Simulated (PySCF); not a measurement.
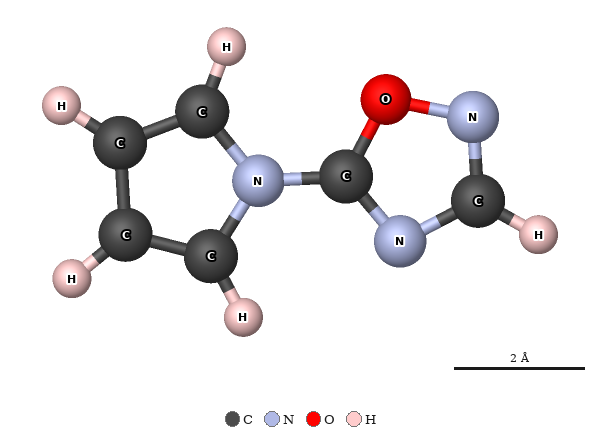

*The input geometry (ball-and-stick view, seen at a tilt).*

# Spin–spin coupling calculation of C₆H₅N₃O

The run: spin–spin coupling calculation of C₆H₅N₃O, SMILES c1ccn(-c2ncno2)c1. Method and program: B97-D/6-311G** indirect spin-spin coupling, non-relativistic, gas phase (PySCF 2.14.0).

The geometry comes from this level: GFN2-xTB. It belongs to a series of runs on one base structure; here: B97-D/6-311G**; aux def2-qzvpp-jkfit; level_shift 0.3.

What the program printed
```
final grid: 138296 points
cycle   1  E = -470.6719557226  dE =  2.068e+00  |g| = 8.296e-01  |ddm| = 3.615e+00
cycle   2  E = -470.6705109116  dE =  1.445e-03  |g| = 9.538e-01  |ddm| = 1.055e+00
cycle   3  E = -470.8168747374  dE = -1.464e-01  |g| = 2.763e-01  |ddm| = 3.919e-01
cycle   4  E = -470.8318581574  dE = -1.498e-02  |g| = 8.834e-02  |ddm| = 1.511e-01
cycle   5  E = -470.8335164000  dE = -1.658e-03  |g| = 1.313e-02  |ddm| = 6.068e-02
cycle   6  E = -470.8335739142  dE = -5.751e-05  |g| = 9.320e-03  |ddm| = 1.958e-02
cycle   7  E = -470.8335928861  dE = -1.897e-05  |g| = 3.897e-03  |ddm| = 7.194e-03
cycle   8  E = -470.8335962460  dE = -3.360e-06  |g| = 1.265e-03  |ddm| = 3.199e-03
cycle   9  E = -470.8335967021  dE = -4.561e-07  |g| = 3.129e-04  |ddm| = 1.274e-03
cycle  10  E = -470.8335967568  dE = -5.465e-08  |g| = 1.327e-04  |ddm| = 5.198e-04
cycle  11  E = -470.8335967701  dE = -1.335e-08  |g| = 7.984e-05  |ddm| = 2.426e-04
cycle  12  E = -470.8335967741  dE = -3.942e-09  |g| = 3.839e-05  |ddm| = 1.173e-04
cycle  13  E = -470.8335967752  dE = -1.140e-09  |g| = 2.210e-05  |ddm| = 6.233e-05
cycle  14  E = -470.8335967756  dE = -3.463e-10  |g| = 9.017e-06  |ddm| = 3.365e-05
level shift removed, Fock matrix diagonalised once more
converged SCF energy = -470.8335967756

Indirect spin-spin couplings (Hz)
  i      j    bonds     total        FC       PSO       DSO        SD
  0 C   10 H    1    154.577   153.126     0.528     0.923         -
  0 C   11 H    2      2.206     2.992    -0.406    -0.381         -
  0 C   12 H    3      7.874     8.146     0.305    -0.577         -
  0 C   14 H    2      4.519     5.589    -0.604    -0.466         -
  1 C   10 H    2      2.087     2.873    -0.406    -0.381         -
  1 C   11 H    1    154.984   153.533     0.529     0.923         -
  1 C   12 H    2      4.919     5.951    -0.551    -0.481         -
  1 C   14 H    3      7.638     7.913     0.297    -0.572         -
  2 C   10 H    3      6.187     6.418     0.338    -0.569         -
  2 C   11 H    2      7.604     8.845    -0.847    -0.393         -
  2 C   12 H    1    173.167   171.872     0.182     1.113         -
  2 C   14 H    3      4.347     4.608     0.337    -0.598         -
  3 N   10 H    3     -5.304    -5.374    -0.128     0.197         -
  3 N   11 H    3     -5.606    -5.672    -0.131     0.198         -
  3 N   12 H    2     -2.573    -2.965     0.348     0.044         -
  3 N   13 H    4      0.218     0.168    -0.103     0.153         -
  3 N   14 H    2     -2.951    -3.335     0.340     0.045         -
  4 C   10 H    4      1.301     1.320     0.303    -0.322         -
  4 C   11 H    4      1.691     1.711     0.296    -0.316         -
  4 C   12 H    3      1.213     1.331    -0.322     0.204         -
  4 C   13 H    3      7.999     8.302     0.285    -0.588         -
  4 C   14 H    3      1.506     1.619    -0.267     0.154         -
  5 N   10 H    5     -0.471    -0.500    -0.090     0.119         -
  5 N   12 H    4     -0.224    -0.243     0.203    -0.185         -
  5 N   13 H    2    -11.358   -11.887     0.394     0.136         -
  5 N   14 H    4      0.180     0.143    -0.099     0.136         -
  6 C   10 H    6      0.194     0.265     0.191    -0.261         -
  6 C   13 H    1    190.879   189.960    -0.229     1.148         -
  7 N   13 H    2    -15.862   -16.904     0.871     0.171         -
  8 O   11 H    5     -0.801    -0.842    -0.112     0.153         -
  8 O   12 H    4      0.198     0.149    -0.119     0.168         -
  8 O   13 H    3     -3.426    -3.859     0.050     0.382         -
  8 O   14 H    4     -0.972    -0.858     0.172    -0.285         -
  9 C   10 H    2      7.323     8.552    -0.839    -0.390         -
  9 C   11 H    3      6.435     6.665     0.338    -0.567         -
  9 C   12 H    3      4.294     4.573     0.320    -0.599         -
  9 C   13 H    5      0.430     0.506     0.241    -0.317         -
  9 C   14 H    1    170.639   169.236     0.267     1.136         -
 10 H   11 H    3      2.566     2.826     0.688    -0.947         -
 10 H   12 H    4      0.597     1.011     1.764    -2.178         -
 10 H   13 H    7     -0.185    -0.010     0.766    -0.941         -
 10 H   14 H    3      2.667     2.984     0.712    -1.028         -
 11 H   12 H    3      2.680     2.999     0.754    -1.073         -
 11 H   14 H    4      0.518     0.928     1.755    -2.165         -
 12 H   14 H    4      1.402     1.793     1.872    -2.263         -
 13 H   14 H    6     -0.206     0.024     0.958    -1.189         -
```

This output came from the following input.

The input
```
{"job": {"kind": "j", "xc": "B97-D", "basis": "6-311G**", "scf": {"aux": "def2-qzvpp-jkfit", "level_shift": 0.3}}, "charge": 0, "multiplicity": 1}
C     -2.353162    -0.290260    -0.746523
C     -2.371389     0.416427     0.487583
C     -1.084383     0.573036     0.889372
N     -0.270400    -0.014177    -0.053966
C      1.079188    -0.057209     0.006143
N      1.839580     0.437349     0.944970
C      3.080970     0.114959     0.507609
N      3.095872    -0.530399    -0.616220
O      1.781434    -0.656286    -0.968481
C     -1.055149    -0.541520    -1.055255
H     -3.210400    -0.570904    -1.324850
H     -3.244846     0.761257     1.003157
H     -0.654148     1.040680     1.750715
H      3.971272     0.370053     1.042606
H     -0.608853    -1.045017    -1.888773
```

The first line tells a small driver script what to run in PySCF; the rest is the geometry in Å.

Launch command:
```bash
OMP_NUM_THREADS=1 python <driver script> task.json out
```

Summary

| quantity | value |
| --- | --- |
| outcome | converged |
| total energy | −470.833597 hartree |
| HOMO | −5.71 eV |
| LUMO | −1.92 eV |
| dipole moment | 1.43 D |
| hardware | 1 CPU thread, shared host |
| wall time | 62 s |
| peak memory | 0.75 GiB |

Remarks

Settings chosen away from the usual ones: B97-D/6-311G**; aux def2-qzvpp-jkfit; level_shift 0.3.

Hardware used: one thread of Intel Xeon at 2.7 GHz. The machine was shared with other jobs.
